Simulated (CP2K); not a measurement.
**AlH2Br (SMILES [H][Al]([H])[Br]) at GFN1-xTB**

What is the vertical ionisation energy of AlH2Br at GFN1-xTB? 

The calculation is run with CP2K 2026.2.

2 further runs of the same task are left out: 1 that didn't finish, 1 set aside as unsound or not needed.

### Step 1. The structure to begin with

AlH2Br: 4 atoms, total charge 0, spin state singlet. As SMILES, `[H][Al]([H])[Br]`. The shape comes from GFN2-xTB, which is rough for such elements, and wasn't checked as a minimum.

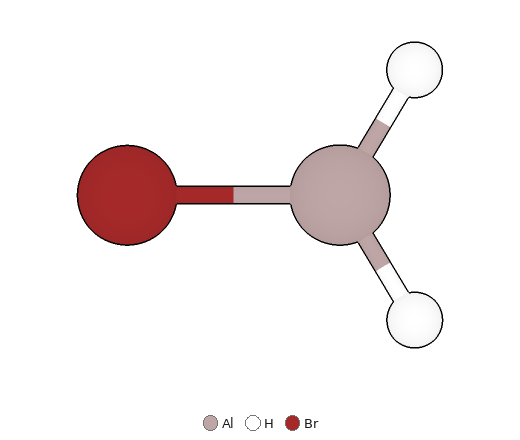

The structure, seen from a chosen angle (aluminium light grey, hydrogen white, bromine red).

### Step 2. A single-point energy at GFN1-xTB

Input file gas.inp:

```
&FORCE_EVAL
    METHOD Quickstep
    &DFT
        CHARGE 0
        MULTIPLICITY 1
        # Quickstep
        &QS
            METHOD XTB
            EPS_DEFAULT 1.0E-10
            &XTB
                GFN_TYPE 1
                CHECK_ATOMIC_CHARGES F
            &END
        &END
        &POISSON
            PERIODIC NONE
            POISSON_SOLVER ANALYTIC
        &END
        # SCF settings
        &SCF
            SCF_GUESS ATOMIC
            EPS_SCF 1.0E-07
            MAX_SCF 40
            &OT ON
                MINIMIZER DIIS
                PRECONDITIONER FULL_ALL
            &END
            &OUTER_SCF
                EPS_SCF 1.0E-07
                MAX_SCF 5
            &END
        &END
        # extra output
        &PRINT
            &MOMENTS
                PERIODIC F
                REFERENCE COM
                MAX_MOMENT 1
            &END
            &MO_CUBES
                NLUMO 5
                NHOMO -1
                WRITE_CUBE F
            &END
            &HIRSHFELD OFF
            &END
        &END
    &END
    # atoms, cell and kinds
    &SUBSYS
        # vacuum box
        &CELL
            ABC [angstrom] 14.7 15.3 12
            PERIODIC NONE
        &END
        &COORD
            Al     7.158640     7.935595     6.005895
            H      8.692550     7.933505     6.016575
            H      6.432080     9.286395     5.983425
            Br     6.007450     6.013605     6.012715
        &END
    &END
&END

&GLOBAL
    PROJECT_NAME gas
    RUN_TYPE ENERGY
    PRINT_LEVEL MEDIUM
&END
```

Command:

```bash
$ OMP_NUM_THREADS=1 cp2k.psmp -i gas.inp > gas.out 2>&1
```

The log of the run:

```text
CP2K| version string:                                       CP2K version 2026.2
[...]
 GLOBAL| Method name                                                        CP2K
[...]
 GLOBAL| Run type                                                         ENERGY
[...]
                             - Atoms:                                          4
[...]
                             - Spherical basis functions:                     22
[...]
 Number of electrons:                                                         12
[...]
     1 OT DIIS     0.15E+00    0.0     0.06329016        -6.2887993719 -6.29E+00
[...]
    10 OT DIIS     0.15E+00    0.0     0.00000002        -6.3050534445 -1.78E-13
  *** SCF run converged in    10 steps ***
[...]
 TB_DIPOLE| Moment [Debye]          0.00239966       0.00294315       0.00401528
 TB_DIPOLE| Derivative [a.u.]       0.00000000       0.00000000       0.00000000
[...]
 ENERGY| Total FORCE_EVAL ( QS ) energy [hartree]             -6.305053444497419
[...]
```

Run time: 0.4 s. Hardware: 1 thread of Arm Neoverse V1, shared host.

### Step 3. The doublet cation, same level

Input file qs.inp:

```
&FORCE_EVAL
  METHOD QUICKSTEP
  &DFT
    CHARGE 1
    MULTIPLICITY 2
    UKS T
    ! Quickstep
    &QS
      METHOD XTB
      EPS_DEFAULT 1.0E-10
      &XTB
        GFN_TYPE 1
        CHECK_ATOMIC_CHARGES F
      &END
    &END
    &POISSON
      PERIODIC NONE
      POISSON_SOLVER ANALYTIC
    &END
    &SCF
      SCF_GUESS ATOMIC
      EPS_SCF 1.0E-07
      MAX_SCF 150
      &DIAGONALIZATION
        ALGORITHM STANDARD
      &END
      &MIXING
        METHOD BROYDEN_MIXING
        ALPHA 0.3
        NBUFFER 8
      &END
    &END
    ! extra output
    &PRINT
      &MOMENTS
        PERIODIC F
        REFERENCE COM
        MAX_MOMENT 1
      &END
      &MO ON
        ENERGIES T
        OCCUPATION_NUMBERS T
        NDIGITS 6
        &EACH
          QS_SCF 0
        &END
        ADD_LAST NUMERIC
      &END
      &HIRSHFELD OFF
      &END
    &END
  &END
  &SUBSYS
    &CELL
      ABC [angstrom] 14.7 15.3 12
      PERIODIC NONE
    &END
    &COORD
      Al     7.158640     7.935595     6.005895
      H      8.692550     7.933505     6.016575
      H      6.432080     9.286395     5.983425
      Br     6.007450     6.013605     6.012715
    &END
  &END
&END

&GLOBAL
  PROJECT_NAME qs
  RUN_TYPE ENERGY
  PRINT_LEVEL MEDIUM
&END
```

Command:

```bash
$ OMP_NUM_THREADS=1 cp2k.psmp qs.inp > qs.out
```

The log of the run:

```text
CP2K| version string:                                       CP2K version 2026.2
[...]
 GLOBAL| Method name                                                        CP2K
[...]
 GLOBAL| Run type                                                         ENERGY
[...]
                             - Atoms:                                          4
[...]
                             - Spherical basis functions:                     22
[...]
 Number of electrons:                                                          6
[...]
     1 NoMix/Diag. 0.30E+00    0.0     0.52613522        -5.7210027875 -5.72E+00
[...]
    29 Broy./Diag. 0.30E+00    0.0     0.00000006        -5.7343749069 -8.65E-08
  *** SCF run converged in    29 steps ***
[...]
 TB_DIPOLE| Moment [Debye]          3.77092994       6.29672571      -0.02612272
 TB_DIPOLE| Derivative [a.u.]       0.00000000       0.00000000       0.00000000
[...]
 ENERGY| Total FORCE_EVAL ( QS ) energy [hartree]             -5.734374906859742
[...]
```

Wall time 0.36 s (1 thread of Arm Neoverse V1, shared host).

### Step 4. Outcome

At GFN1-xTB:

| quantity | value |
| --- | --- |
| singlet AlH2Br: total energy | -6.30505 Eh |
| singlet AlH2Br: dipole moment (from atomic charges alone) | 0.01 D |
| singlet AlH2Br: HOMO energy | -11.99 eV |
| singlet AlH2Br: dispersion energy | -2.06 kJ/mol |
| doublet cation: total energy | -5.73437 Eh |
| doublet cation: HOMO energy (highest over α and β) | -19.09 eV |
| doublet cation: dispersion energy | -2.06 kJ/mol |
| vertical ionisation energy (to the doublet cation) | 15.529 eV |

The vertical ionisation energy comes to 15.53 eV (1498 kJ/mol). xTB total energies overstate such differences by several eV unless an empirical shift is taken off; none is applied here.
